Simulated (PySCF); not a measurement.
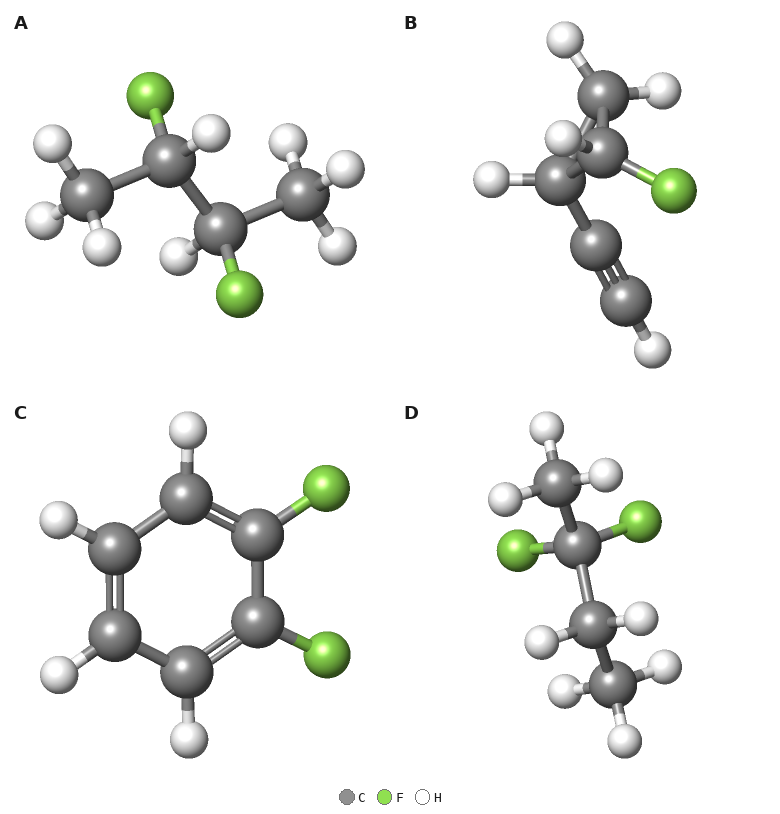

Source: calculation with PySCF.

Match each picture to its SMILES.
(1) C#C[C@@H]1C[C@@H]1F
(2) Fc1ccccc1F
(3) CCC(C)(F)F
(4) C[C@H](F)[C@@H](C)F

A is (4), B is (1), C is (2), D is (3).

Time and hardware: 4 timed runs behind this (inputs of 11 to 14 atoms) needed 24 to 34 s of wall time each, on one thread (processor not recorded).
